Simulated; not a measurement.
# Molecular dynamics of GaH4ClO2 (part 1 of 4)

System: GaH4ClO2.
Method: RKS r2SCAN/def2-SVP.

It belongs to a series of runs on one base structure; here: dynamics from the highest image of the converged band. Figures and captions count atoms from 1; the log counts them from 0 in places.

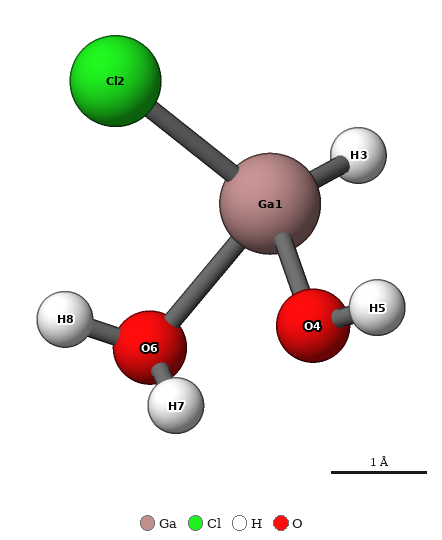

Figure 1. The starting structure (ball-and-stick view, seen at an oblique angle; atoms are numbered from 1 in the order of the input). Sticks mark near contacts.

### Input
```yaml
crystal:
  periodic: [false, false, false]
  atoms:
    - { symbol: Ga, position_ang: [0.08652, 0.022607, 0.208971] }
    - { symbol: Cl, position_ang: [0.146478, -0.623631, 2.304606] }
    - { symbol: H, position_ang: [1.353929, -0.13422, -0.664011] }
    - { symbol: O, position_ang: [-1.602979, 0.132823, -0.446174] }
    - { symbol: H, position_ang: [-1.999997, -0.642899, -0.856356] }
    - { symbol: O, position_ang: [-0.294734, 2.021276, 0.659998] }
    - { symbol: H, position_ang: [-1.215821, 1.969908, 0.325779] }
    - { symbol: H, position_ang: [-0.371895, 2.049336, 1.629388] }
basis:
  gaussian: { orbitals: def2-SVP }
hamiltonian:
  xc: r2scan
md:
  timestep: 0.5
  n_steps: 200
  ensemble: nve
  temperature: 100.0
  initial_velocities: maxwell_boltzmann
  seed: 3223
```

Command:
```bash
dft run input.yaml --threads 4 --pin off --max-ram 5120MiB --backend cpu --events-out ev --progress --plain --runs-dir out
```

### Log
```
Engine: dft, x86_64-unknown-linux-gnu
Functional definition: r2SCAN
  parameter k0 = 0.174
  parameter k1 = 0.065
  parameter a1 = 4.9479
  exchange = r2scan_x(k0 = k0, k1 = k1, a1 = a1)
  correlation = r2scan_c
1068 factors; their error is unknown
mean field evaluation 1: about -69037.7089 eV, gradient 7.1e1 eV
mean field evaluation 2: about -69000.5882 eV, gradient 1.5e2 eV
mean field evaluation 4: about -69045.8345 eV, gradient 1.2e1 eV
mean field evaluation 8: about -69046.0635 eV, gradient 2.4e-1 eV
mean field evaluation 16: about -69046.0181 eV, gradient 4.6e-5 eV
mean field -69046.01807439 eV, -2537.3943631618 hartree, gradient 4.6e-5 eV, S^2 0.000000; 0 other end points of the search recorded, 0 dependent functions left out
the calculation of the forces begins
reference -69046.01808551 eV, -2537.3943635704 hartree; 34, 34 occupied and 64, 64 virtual orbitals, 1068 factors
md step     0: t =     0.00 fs  T =   100.0 K  F+E_penalty+E_count = -69046.01807439 eV  E_kin = 0.077556 eV  conserved = -69045.94051839 eV  (28 SCF iters)
these checks for a lower state are left out or cut short: starts, cluster_reference, orbital_swaps, neighbouring_geometries, increment
1068 factors; their error is unknown
mean field -69046.01490709 eV, -2537.3942467656 hartree, gradient 8.5e-5 eV, S^2 0.000000; 0 other end points of the search recorded, 0 dependent functions left out
the calculation of the forces begins
reference -69046.01491822 eV, -2537.3942471746 hartree; 34, 34 occupied and 64, 64 virtual orbitals, 1068 factors
md step     1: t =     0.50 fs  T =    96.0 K  F+E_penalty+E_count = -69046.01490709 eV  E_kin = 0.074475 eV  conserved = -69045.94043251 eV  (28 SCF iters)
[... from here on the SCF iterations and repeated set-up lines of each step are left out, up to the last step ...]
md step     2: t =     1.00 fs  T =    85.4 K  F+E_penalty+E_count = -69046.00650023 eV  E_kin = 0.066250 eV  conserved = -69045.94025030 eV  (27 SCF iters)
md step     3: t =     1.50 fs  T =    71.7 K  F+E_penalty+E_count = -69045.99565867 eV  E_kin = 0.055613 eV  conserved = -69045.94004608 eV  (27 SCF iters)
md step     4: t =     2.00 fs  T =    58.9 K  F+E_penalty+E_count = -69045.98558304 eV  E_kin = 0.045699 eV  conserved = -69045.93988451 eV  (29 SCF iters)
md step     5: t =     2.50 fs  T =    50.3 K  F+E_penalty+E_count = -69045.97882673 eV  E_kin = 0.039019 eV  conserved = -69045.93980791 eV  (27 SCF iters)
md step     6: t =     3.00 fs  T =    47.4 K  F+E_penalty+E_count = -69045.97660596 eV  E_kin = 0.036774 eV  conserved = -69045.93983147 eV  (27 SCF iters)
md step     7: t =     3.50 fs  T =    49.8 K  F+E_penalty+E_count = -69045.97855367 eV  E_kin = 0.038611 eV  conserved = -69045.93994244 eV  (28 SCF iters)
md step     8: t =     4.00 fs  T =    55.2 K  F+E_penalty+E_count = -69045.98293351 eV  E_kin = 0.042832 eV  conserved = -69045.94010127 eV  (28 SCF iters)
md step     9: t =     4.50 fs  T =    60.6 K  F+E_penalty+E_count = -69045.98728505 eV  E_kin = 0.047037 eV  conserved = -69045.94024791 eV  (27 SCF iters)
md step    10: t =     5.00 fs  T =    63.3 K  F+E_penalty+E_count = -69045.98938143 eV  E_kin = 0.049064 eV  conserved = -69045.94031783 eV  (28 SCF iters)
md step    11: t =     5.50 fs  T =    61.8 K  F+E_penalty+E_count = -69045.98821976 eV  E_kin = 0.047948 eV  conserved = -69045.94027193 eV  (28 SCF iters)
md step    12: t =     6.00 fs  T =    57.3 K  F+E_penalty+E_count = -69045.98458481 eV  E_kin = 0.044457 eV  conserved = -69045.94012794 eV  (28 SCF iters)
md step    13: t =     6.50 fs  T =    52.6 K  F+E_penalty+E_count = -69045.98072995 eV  E_kin = 0.040763 eV  conserved = -69045.93996716 eV  (28 SCF iters)
md step    14: t =     7.00 fs  T =    50.6 K  F+E_penalty+E_count = -69045.97911309 eV  E_kin = 0.039219 eV  conserved = -69045.93989393 eV  (29 SCF iters)
md step    15: t =     7.50 fs  T =    52.7 K  F+E_penalty+E_count = -69045.98082348 eV  E_kin = 0.040860 eV  conserved = -69045.93996397 eV  (29 SCF iters)
md step    16: t =     8.00 fs  T =    57.5 K  F+E_penalty+E_count = -69045.98476040 eV  E_kin = 0.044621 eV  conserved = -69045.94013914 eV  (29 SCF iters)
md step    17: t =     8.50 fs  T =    61.7 K  F+E_penalty+E_count = -69045.98820164 eV  E_kin = 0.047886 eV  conserved = -69045.94031594 eV  (28 SCF iters)
md step    18: t =     9.00 fs  T =    61.8 K  F+E_penalty+E_count = -69045.98835857 eV  E_kin = 0.047960 eV  conserved = -69045.94039835 eV  (27 SCF iters)
md step    19: t =     9.50 fs  T =    56.1 K  F+E_penalty+E_count = -69045.98385280 eV  E_kin = 0.043501 eV  conserved = -69045.94035149 eV  (27 SCF iters)
md step    20: t =    10.00 fs  T =    45.2 K  F+E_penalty+E_count = -69045.97529577 eV  E_kin = 0.035091 eV  conserved = -69045.94020476 eV  (29 SCF iters)
md step    21: t =    10.50 fs  T =    32.1 K  F+E_penalty+E_count = -69045.96488414 eV  E_kin = 0.024863 eV  conserved = -69045.94002069 eV  (28 SCF iters)
md step    22: t =    11.00 fs  T =    20.1 K  F+E_penalty+E_count = -69045.95544817 eV  E_kin = 0.015586 eV  conserved = -69045.93986246 eV  (29 SCF iters)
md step    23: t =    11.50 fs  T =    12.5 K  F+E_penalty+E_count = -69045.94945832 eV  E_kin = 0.009685 eV  conserved = -69045.93977377 eV  (24 SCF iters)
md step    24: t =    12.00 fs  T =    11.0 K  F+E_penalty+E_count = -69045.94831258 eV  E_kin = 0.008539 eV  conserved = -69045.93977389 eV  (24 SCF iters)
md step    25: t =    12.50 fs  T =    15.7 K  F+E_penalty+E_count = -69045.95201380 eV  E_kin = 0.012155 eV  conserved = -69045.93985863 eV  (23 SCF iters)
md step    26: t =    13.00 fs  T =    24.8 K  F+E_penalty+E_count = -69045.95923167 eV  E_kin = 0.019228 eV  conserved = -69045.94000362 eV  (29 SCF iters)
md step    27: t =    13.50 fs  T =    35.5 K  F+E_penalty+E_count = -69045.96770173 eV  E_kin = 0.027534 eV  conserved = -69045.94016729 eV  (27 SCF iters)
md step    28: t =    14.00 fs  T =    44.6 K  F+E_penalty+E_count = -69045.97490301 eV  E_kin = 0.034607 eV  conserved = -69045.94029622 eV  (27 SCF iters)
md step    29: t =    14.50 fs  T =    49.7 K  F+E_penalty+E_count = -69045.97890634 eV  E_kin = 0.038568 eV  conserved = -69045.94033848 eV  (27 SCF iters)
md step    30: t =    15.00 fs  T =    50.1 K  F+E_penalty+E_count = -69045.97916157 eV  E_kin = 0.038892 eV  conserved = -69045.94026974 eV  (27 SCF iters)
md step    31: t =    15.50 fs  T =    47.3 K  F+E_penalty+E_count = -69045.97683103 eV  E_kin = 0.036712 eV  conserved = -69045.94011934 eV  (27 SCF iters)
md step    32: t =    16.00 fs  T =    44.3 K  F+E_penalty+E_count = -69045.97429203 eV  E_kin = 0.034320 eV  conserved = -69045.93997181 eV  (26 SCF iters)
md step    33: t =    16.50 fs  T =    43.7 K  F+E_penalty+E_count = -69045.97382958 eV  E_kin = 0.033907 eV  conserved = -69045.93992262 eV  (28 SCF iters)
md step    34: t =    17.00 fs  T =    46.7 K  F+E_penalty+E_count = -69045.97621096 eV  E_kin = 0.036203 eV  conserved = -69045.94000792 eV  (28 SCF iters)
md step    35: t =    17.50 fs  T =    51.6 K  F+E_penalty+E_count = -69045.98015640 eV  E_kin = 0.039983 eV  conserved = -69045.94017359 eV  (27 SCF iters)
md step    36: t =    18.00 fs  T =    55.2 K  F+E_penalty+E_count = -69045.98315060 eV  E_kin = 0.042836 eV  conserved = -69045.94031455 eV  (28 SCF iters)
md step    37: t =    18.50 fs  T =    55.0 K  F+E_penalty+E_count = -69045.98301446 eV  E_kin = 0.042665 eV  conserved = -69045.94034985 eV  (28 SCF iters)
md step    38: t =    19.00 fs  T =    50.1 K  F+E_penalty+E_count = -69045.97915271 eV  E_kin = 0.038887 eV  conserved = -69045.94026539 eV  (29 SCF iters)
md step    39: t =    19.50 fs  T =    42.2 K  F+E_penalty+E_count = -69045.97281307 eV  E_kin = 0.032707 eV  conserved = -69045.94010562 eV  (29 SCF iters)
md step    40: t =    20.00 fs  T =    34.2 K  F+E_penalty+E_count = -69045.96644062 eV  E_kin = 0.026503 eV  conserved = -69045.93993794 eV  (29 SCF iters)
md step    41: t =    20.50 fs  T =    29.4 K  F+E_penalty+E_count = -69045.96264098 eV  E_kin = 0.022819 eV  conserved = -69045.93982185 eV  (28 SCF iters)
md step    42: t =    21.00 fs  T =    30.2 K  F+E_penalty+E_count = -69045.96324007 eV  E_kin = 0.023448 eV  conserved = -69045.93979241 eV  (28 SCF iters)
md step    43: t =    21.50 fs  T =    37.2 K  F+E_penalty+E_count = -69045.96870646 eV  E_kin = 0.028848 eV  conserved = -69045.93985865 eV  (28 SCF iters)
md step    44: t =    22.00 fs  T =    49.0 K  F+E_penalty+E_count = -69045.97799398 eV  E_kin = 0.037988 eV  conserved = -69045.94000595 eV  (27 SCF iters)
md step    45: t =    22.50 fs  T =    62.6 K  F+E_penalty+E_count = -69045.98877766 eV  E_kin = 0.048580 eV  conserved = -69045.94019784 eV  (28 SCF iters)
md step    46: t =    23.00 fs  T =    74.4 K  F+E_penalty+E_count = -69045.99804927 eV  E_kin = 0.057671 eV  conserved = -69045.94037822 eV  (28 SCF iters)
md step    47: t =    23.50 fs  T =    80.6 K  F+E_penalty+E_count = -69046.00302455 eV  E_kin = 0.062545 eV  conserved = -69045.94047947 eV  (28 SCF iters)
md step    48: t =    24.00 fs  T =    79.6 K  F+E_penalty+E_count = -69046.00220192 eV  E_kin = 0.061755 eV  conserved = -69045.94044665 eV  (28 SCF iters)
md step    49: t =    24.50 fs  T =    72.1 K  F+E_penalty+E_count = -69045.99617615 eV  E_kin = 0.055900 eV  conserved = -69045.94027586 eV  (28 SCF iters)
md step    50: t =    25.00 fs  T =    61.4 K  F+E_penalty+E_count = -69045.98763517 eV  E_kin = 0.047594 eV  conserved = -69045.94004139 eV  (27 SCF iters)
md step    51: t =    25.50 fs  T =    52.0 K  F+E_penalty+E_count = -69045.98019487 eV  E_kin = 0.040327 eV  conserved = -69045.93986759 eV  (27 SCF iters)
md step    52: t =    26.00 fs  T =    47.3 K  F+E_penalty+E_count = -69045.97651371 eV  E_kin = 0.036664 eV  conserved = -69045.93984951 eV  (27 SCF iters)
md step    53: t =    26.50 fs  T =    47.6 K  F+E_penalty+E_count = -69045.97687945 eV  E_kin = 0.036899 eV  conserved = -69045.93998026 eV  (27 SCF iters)
md step    54: t =    27.00 fs  T =    50.5 K  F+E_penalty+E_count = -69045.97930611 eV  E_kin = 0.039146 eV  conserved = -69045.94015990 eV  (28 SCF iters)
md step    55: t =    27.50 fs  T =    52.5 K  F+E_penalty+E_count = -69045.98101658 eV  E_kin = 0.040742 eV  conserved = -69045.94027506 eV  (27 SCF iters)
md step    56: t =    28.00 fs  T =    51.4 K  F+E_penalty+E_count = -69045.98016500 eV  E_kin = 0.039894 eV  conserved = -69045.94027072 eV  (27 SCF iters)
md step    57: t =    28.50 fs  T =    47.1 K  F+E_penalty+E_count = -69045.97671944 eV  E_kin = 0.036555 eV  conserved = -69045.94016468 eV  (28 SCF iters)
md step    58: t =    29.00 fs  T =    41.6 K  F+E_penalty+E_count = -69045.97224679 eV  E_kin = 0.032231 eV  conserved = -69045.94001570 eV  (27 SCF iters)
md step    59: t =    29.50 fs  T =    37.6 K  F+E_penalty+E_count = -69045.96902650 eV  E_kin = 0.029139 eV  conserved = -69045.93988796 eV  (27 SCF iters)
md step    60: t =    30.00 fs  T =    37.7 K  F+E_penalty+E_count = -69045.96904577 eV  E_kin = 0.029217 eV  conserved = -69045.93982855 eV  (28 SCF iters)
md step    61: t =    30.50 fs  T =    43.0 K  F+E_penalty+E_count = -69045.97323377 eV  E_kin = 0.033372 eV  conserved = -69045.93986137 eV  (28 SCF iters)
md step    62: t =    31.00 fs  T =    53.0 K  F+E_penalty+E_count = -69045.98106696 eV  E_kin = 0.041081 eV  conserved = -69045.93998593 eV  (27 SCF iters)
md step    63: t =    31.50 fs  T =    65.0 K  F+E_penalty+E_count = -69045.99058558 eV  E_kin = 0.050411 eV  conserved = -69045.94017466 eV  (28 SCF iters)
md step    64: t =    32.00 fs  T =    75.4 K  F+E_penalty+E_count = -69045.99885799 eV  E_kin = 0.058488 eV  conserved = -69045.94037025 eV  (27 SCF iters)
md step    65: t =    32.50 fs  T =    80.5 K  F+E_penalty+E_count = -69046.00290342 eV  E_kin = 0.062409 eV  conserved = -69045.94049478 eV  (28 SCF iters)
md step    66: t =    33.00 fs  T =    77.9 K  F+E_penalty+E_count = -69046.00091019 eV  E_kin = 0.060432 eV  conserved = -69045.94047825 eV  (27 SCF iters)
md step    67: t =    33.50 fs  T =    68.3 K  F+E_penalty+E_count = -69045.99327892 eV  E_kin = 0.052973 eV  conserved = -69045.94030546 eV  (27 SCF iters)
md step    68: t =    34.00 fs  T =    55.1 K  F+E_penalty+E_count = -69045.98278716 eV  E_kin = 0.042737 eV  conserved = -69045.94005009 eV  (27 SCF iters)
md step    69: t =    34.50 fs  T =    43.3 K  F+E_penalty+E_count = -69045.97342184 eV  E_kin = 0.033575 eV  conserved = -69045.93984722 eV  (29 SCF iters)
md step    70: t =    35.00 fs  T =    36.8 K  F+E_penalty+E_count = -69045.96832235 eV  E_kin = 0.028516 eV  conserved = -69045.93980600 eV  (30 SCF iters)
md step    71: t =    35.50 fs  T =    36.4 K  F+E_penalty+E_count = -69045.96815134 eV  E_kin = 0.028224 eV  conserved = -69045.93992748 eV  (32 SCF iters)
md step    72: t =    36.00 fs  T =    39.9 K  F+E_penalty+E_count = -69045.97106741 eV  E_kin = 0.030955 eV  conserved = -69045.94011198 eV  (30 SCF iters)
md step    73: t =    36.50 fs  T =    43.8 K  F+E_penalty+E_count = -69045.97420231 eV  E_kin = 0.033959 eV  conserved = -69045.94024314 eV  (30 SCF iters)
md step    74: t =    37.00 fs  T =    45.3 K  F+E_penalty+E_count = -69045.97543322 eV  E_kin = 0.035170 eV  conserved = -69045.94026320 eV  (30 SCF iters)
md step    75: t =    37.50 fs  T =    44.0 K  F+E_penalty+E_count = -69045.97431976 eV  E_kin = 0.034133 eV  conserved = -69045.94018630 eV  (30 SCF iters)
md step    76: t =    38.00 fs  T =    41.1 K  F+E_penalty+E_count = -69045.97195292 eV  E_kin = 0.031887 eV  conserved = -69045.94006599 eV  (30 SCF iters)
md step    77: t =    38.50 fs  T =    38.9 K  F+E_penalty+E_count = -69045.97015372 eV  E_kin = 0.030194 eV  conserved = -69045.93995968 eV  (31 SCF iters)
md step    78: t =    39.00 fs  T =    39.5 K  F+E_penalty+E_count = -69045.97056273 eV  E_kin = 0.030652 eV  conserved = -69045.93991026 eV  (32 SCF iters)
md step    79: t =    39.50 fs  T =    43.8 K  F+E_penalty+E_count = -69045.97393941 eV  E_kin = 0.034000 eV  conserved = -69045.93993989 eV  (31 SCF iters)
md step    80: t =    40.00 fs  T =    51.2 K  F+E_penalty+E_count = -69045.97979155 eV  E_kin = 0.039743 eV  conserved = -69045.94004903 eV  (31 SCF iters)
md step    81: t =    40.50 fs  T =    59.5 K  F+E_penalty+E_count = -69045.98638157 eV  E_kin = 0.046171 eV  conserved = -69045.94021098 eV  (31 SCF iters)
md step    82: t =    41.00 fs  T =    65.5 K  F+E_penalty+E_count = -69045.99117266 eV  E_kin = 0.050802 eV  conserved = -69045.94037022 eV  (28 SCF iters)
md step    83: t =    41.50 fs  T =    66.1 K  F+E_penalty+E_count = -69045.99172163 eV  E_kin = 0.051268 eV  conserved = -69045.94045348 eV  (27 SCF iters)
md step    84: t =    42.00 fs  T =    59.9 K  F+E_penalty+E_count = -69045.98682551 eV  E_kin = 0.046426 eV  conserved = -69045.94039909 eV  (28 SCF iters)
md step    85: t =    42.50 fs  T =    48.0 K  F+E_penalty+E_count = -69045.97743010 eV  E_kin = 0.037226 eV  conserved = -69045.94020368 eV  (28 SCF iters)
md step    86: t =    43.00 fs  T =    34.4 K  F+E_penalty+E_count = -69045.96662414 eV  E_kin = 0.026676 eV  conserved = -69045.93994794 eV  (30 SCF iters)
md step    87: t =    43.50 fs  T =    24.0 K  F+E_penalty+E_count = -69045.95837130 eV  E_kin = 0.018607 eV  conserved = -69045.93976429 eV  (32 SCF iters)
md step    88: t =    44.00 fs  T =    20.3 K  F+E_penalty+E_count = -69045.95549995 eV  E_kin = 0.015749 eV  conserved = -69045.93975109 eV  (29 SCF iters)
md step    89: t =    44.50 fs  T =    23.6 K  F+E_penalty+E_count = -69045.95823142 eV  E_kin = 0.018331 eV  conserved = -69045.93990027 eV  (28 SCF iters)
md step    90: t =    45.00 fs  T =    31.2 K  F+E_penalty+E_count = -69045.96428680 eV  E_kin = 0.024177 eV  conserved = -69045.94010999 eV  (27 SCF iters)
md step    91: t =    45.50 fs  T =    38.9 K  F+E_penalty+E_count = -69045.97040135 eV  E_kin = 0.030137 eV  conserved = -69045.94026446 eV  (28 SCF iters)
md step    92: t =    46.00 fs  T =    43.6 K  F+E_penalty+E_count = -69045.97409310 eV  E_kin = 0.033790 eV  conserved = -69045.94030350 eV  (28 SCF iters)
md step    93: t =    46.50 fs  T =    44.4 K  F+E_penalty+E_count = -69045.97463724 eV  E_kin = 0.034402 eV  conserved = -69045.94023560 eV  (26 SCF iters)
md step    94: t =    47.00 fs  T =    42.4 K  F+E_penalty+E_count = -69045.97299439 eV  E_kin = 0.032883 eV  conserved = -69045.94011103 eV  (27 SCF iters)
md step    95: t =    47.50 fs  T =    40.1 K  F+E_penalty+E_count = -69045.97106032 eV  E_kin = 0.031071 eV  conserved = -69045.93998971 eV  (28 SCF iters)
md step    96: t =    48.00 fs  T =    39.7 K  F+E_penalty+E_count = -69045.97072656 eV  E_kin = 0.030806 eV  conserved = -69045.93992054 eV  (29 SCF iters)
md step    97: t =    48.50 fs  T =    42.7 K  F+E_penalty+E_count = -69045.97308691 eV  E_kin = 0.033154 eV  conserved = -69045.93993244 eV  (29 SCF iters)
md step    98: t =    49.00 fs  T =    48.9 K  F+E_penalty+E_count = -69045.97796404 eV  E_kin = 0.037935 eV  conserved = -69045.94002927 eV  (27 SCF iters)
md step    99: t =    49.50 fs  T =    56.3 K  F+E_penalty+E_count = -69045.98385643 eV  E_kin = 0.043672 eV  conserved = -69045.94018428 eV  (27 SCF iters)
md step   100: t =    50.00 fs  T =    61.9 K  F+E_penalty+E_count = -69045.98837369 eV  E_kin = 0.048032 eV  conserved = -69045.94034189 eV  (27 SCF iters)
md step   101: t =    50.50 fs  T =    62.8 K  F+E_penalty+E_count = -69045.98912924 eV  E_kin = 0.048700 eV  conserved = -69045.94042899 eV  (27 SCF iters)
md step   102: t =    51.00 fs  T =    57.4 K  F+E_penalty+E_count = -69045.98487797 eV  E_kin = 0.044494 eV  conserved = -69045.94038446 eV  (27 SCF iters)
md step   103: t =    51.50 fs  T =    46.7 K  F+E_penalty+E_count = -69045.97643058 eV  E_kin = 0.036232 eV  conserved = -69045.94019901 eV  (28 SCF iters)
md step   104: t =    52.00 fs  T =    34.6 K  F+E_penalty+E_count = -69045.96674115 eV  E_kin = 0.026799 eV  conserved = -69045.93994219 eV  (31 SCF iters)
md step   105: t =    52.50 fs  T =    25.9 K  F+E_penalty+E_count = -69045.95980507 eV  E_kin = 0.020065 eV  conserved = -69045.93974047 eV  (31 SCF iters)
md step   106: t =    53.00 fs  T =    24.5 K  F+E_penalty+E_count = -69045.95873227 eV  E_kin = 0.019030 eV  conserved = -69045.93970259 eV  (30 SCF iters)
```

Time and hardware: a run of the r2SCAN/def2-SVP dynamics calculation behind this (8 atoms in its input) took 3.4 min of wall time on 4 threads of Intel Xeon Platinum 8488C (Sapphire Rapids), with a peak memory of 0.18 GiB. The host was shared with other jobs. The program was a development build.
